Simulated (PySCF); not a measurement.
C$_{4}$H$_{9}$NOSi$_{2}$

Input

```
{"job": {"kind": "uv", "xc": "CAM-B3LYP", "basis": "def2-SVPD", "nstates": 8, "ntriplets": 3}, "charge": 0, "multiplicity": 1}
C      3.596343    -0.385901    -0.228729
C      2.695141     0.124918     0.870305
O      3.082322     0.424914     1.975603
C      1.317751     0.222789     0.473559
C      0.154071     0.319389     0.153681
Si    -1.665020     0.465220    -0.245235
N     -2.385671     1.875565     0.439768
Si    -2.769638    -1.391987     0.565960
H      3.287541    -1.391327    -0.510500
H      4.628352    -0.398897     0.112872
H      3.502598     0.251676    -1.105951
H     -1.684461     0.727506    -1.691371
H     -2.047658     2.783963     0.164373
H     -2.622998     1.889298     1.418654
H     -1.891257    -2.264437     1.349855
H     -3.303750    -2.199967    -0.533690
H     -3.900665    -1.040692     1.430397
```

Launched as:

```sh
OMP_NUM_THREADS=1 python probes_run.py task.json out
```

Geometry: GFN2-xTB.

All numbers below come from PySCF, CAM-B3LYP/def2-SVPD, SCF density, gas phase.

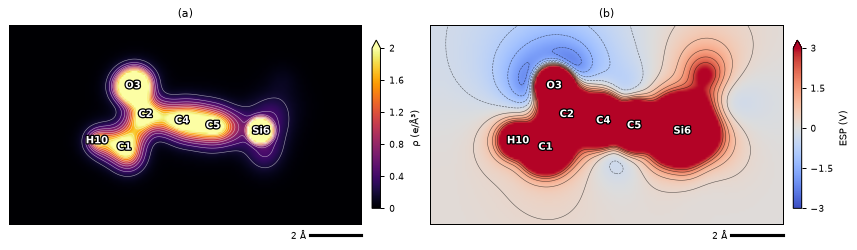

Figure 1. (a) electron density; (b) electrostatic potential on the plane of atoms C2, C1 and H10.

Read the bonding off the picture.

Atoms in the plane: C, O, Si and H. C–O (1.21 Å): the density is about 3.3 e/Å³ at the midpoint. C–C (1.21 Å): ρ is about 2.7 e/Å³ halfway. C–Si (1.87 Å): ρ at the midpoint is about 0.91 e/Å³. C–H (1.09 Å): ρ at the midpoint is about 2 e/Å³. In this plane, outside the dense part of the molecule, the potential is most negative (−2.1 V) near O3.

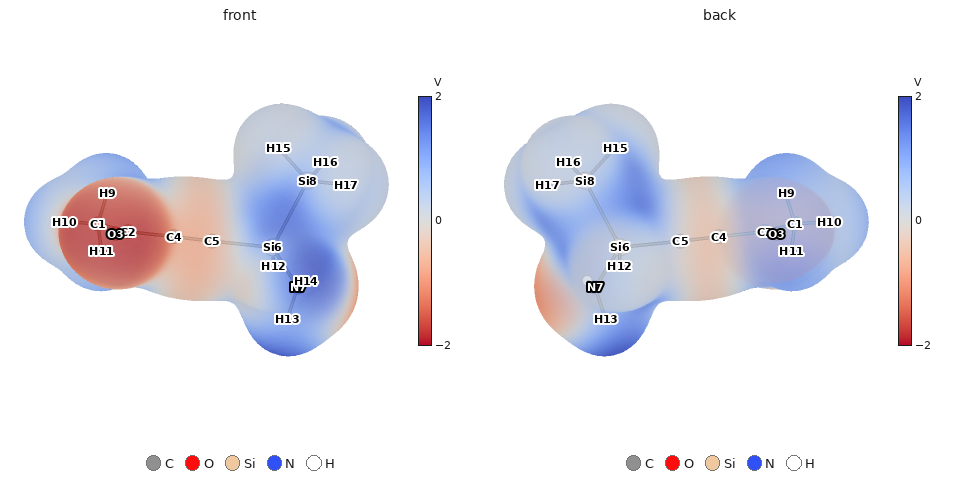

Figure 2. The electrostatic potential painted on the density surface at 0.002 e/bohr³, seen from the front and from behind; the colour scale runs from red (negative) to blue (positive).

Describe the electrostatic potential map.

The most negative region (about −1.7 V, or −39 kcal/mol for a unit charge) lies over O3, the most positive (about +1.8 V, or +42 kcal/mol for a unit charge) over H13 and H14. O3 is a likely acceptor of a hydrogen bond.

How polar is the molecule by this calculation?

Its dipole moment is 2.41 D.

The TDDFT CAM-B3LYP/def2-SVPD run behind this (17 atoms in its input) needed 2.4 min on one thread of Arm Neoverse N1, with a peak memory of 1.2 GiB. The host was shared with other jobs.
